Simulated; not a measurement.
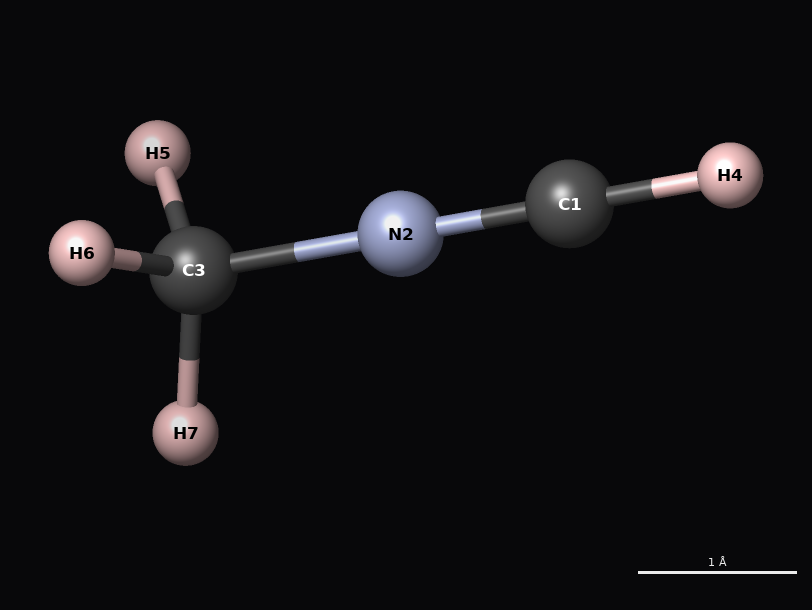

Numbered structure. The species has charge +1 and is a spin singlet. Computed geometry: PBE-D4/def2-SVP optimisation. No frequency run is at hand to confirm it as a minimum.

> How are the neighbours of atom 3 arranged?

C3 has 4 neighbours (N2 at 1.42, H5 at 1.11, H6 at 1.11, H7 at 1.11 Å); the arrangement is tetrahedral.

> What is the geometry at C1?

C1 has 2 neighbours (N2 at 1.15, H4 at 1.10 Å); the arrangement is linear.

> How are the neighbours of atom 2 arranged?

N2 has 2 neighbours (C1 at 1.15, C3 at 1.42 Å); the arrangement is linear.

Time and hardware: the run behind this (7 atoms in its input) took 5.5 s of wall time on 2 threads of Arm Neoverse V2. The host was shared, and the program was a development build.
